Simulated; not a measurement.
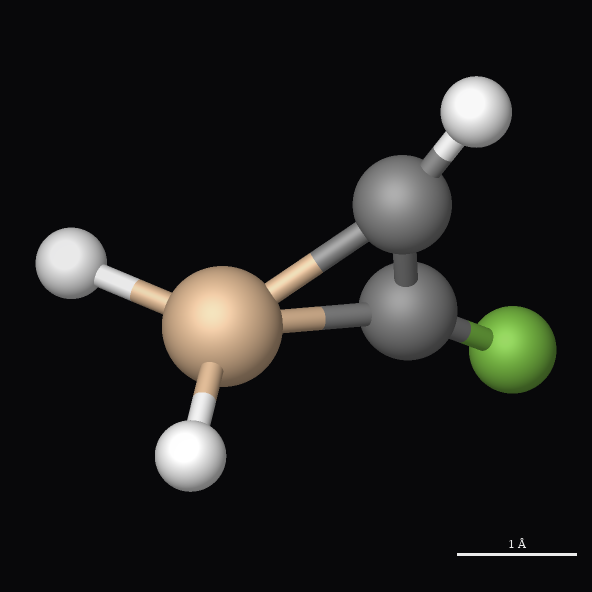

Every bond is drawn as one stick, whatever its order. Colours: fluorine green, carbon grey, silicon light orange, hydrogen white.

What is the molecular formula?

C₂H₃FSi, 7 atoms: 2 carbon, 3 hydrogen, 1 fluorine and 1 silicon.

How many atoms are distinct by symmetry?

6: 1 F, 1 C, 1 C, 1 Si, 2 H, 1 H.

How many bonds of each kind are drawn?

2 Si–H, 2 C–Si, 1 C–F, 1 C–C, 1 C–H. Sticks follow a distance rule.

More results for the same structure follow; atom numbers are the same in all pictures, views and colours differ. The geometry was computed by an optimisation with PBE0-D4/def2-TZVP. No frequency run is at hand to confirm it as a minimum.

## Electronic properties

No frequency run is at hand to confirm it as a minimum. Level of theory: RKS PBE0-D4/def2-TZVPP.

Computed properties:

- HOMO energy (Kohn–Sham orbital): −8.07 eV
- LUMO energy (Kohn–Sham orbital): −0.36 eV
- HOMO–LUMO gap: 7.71 eV
- dispersion correction: −10.0 kJ/mol

## Dipole moment

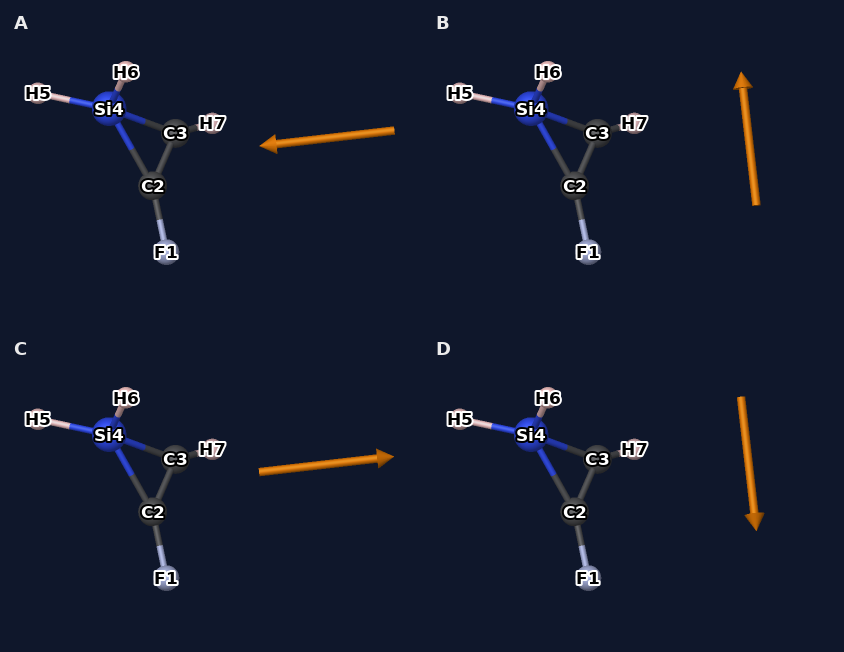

The same molecule four times, each with an arrow. No frequency run is at hand to confirm it as a minimum. Properties computed with RKS PBE0-D4/def2-TZVP.

Which arrow points along the dipole moment, from the negative to the positive end?

B. The dipole moment is 1.32 D; it points from the side of F1 to the side of H5, H6 (the outermost atoms at the two ends).

## Charges

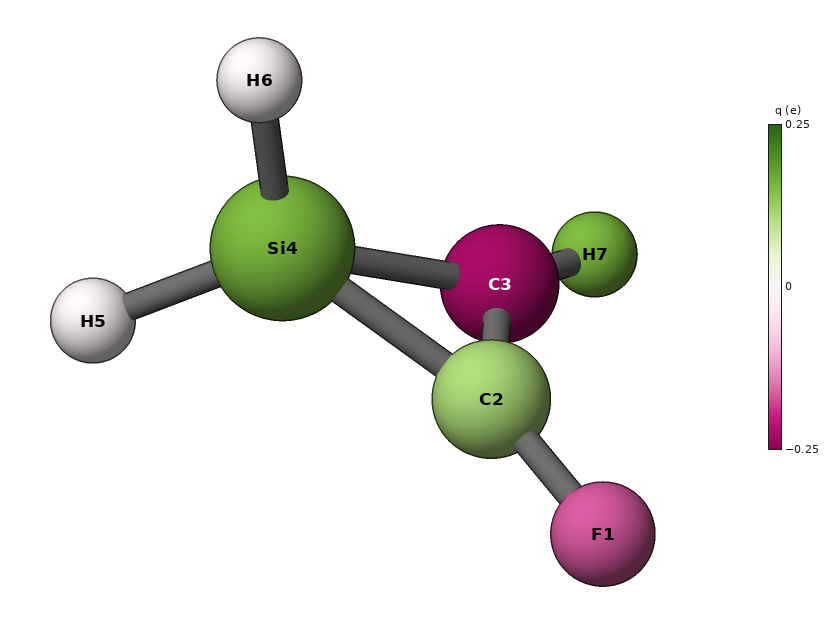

Atoms are coloured by their Mulliken charges. No frequency run is at hand to confirm it as a minimum. Method: RKS PBE0-D4/def2-TZVP.

Which atom carries the highest charge (most positive or least negative)?

Si4, H7 (0.15 e).

And the lowest?

C3 (−0.23 e).

List the Mulliken charges.

```tsv
atom	value (e)
F1	−0.16
C2	0.11
C3	−0.23
Si4	0.15
H5	−0.01
H6	−0.01
H7	0.15
```

Mulliken values depend strongly on the basis set and can even reverse the polarity of a bond.

Wall time of the runs with 7 atoms in the input: PBE0-D4/def2-TZVPP, 2.4 s; PBE0-D4/def2-TZVP, 2.3 min. They ran on 2 threads of Arm Neoverse V1. Launch command: `dft run in.yaml --threads 2 --pin off --events-out ev --progress --plain --max-ram 4352MiB`. This isn't a like-for-like benchmark. The hosts were shared, so the times are rough. The program was a development build.
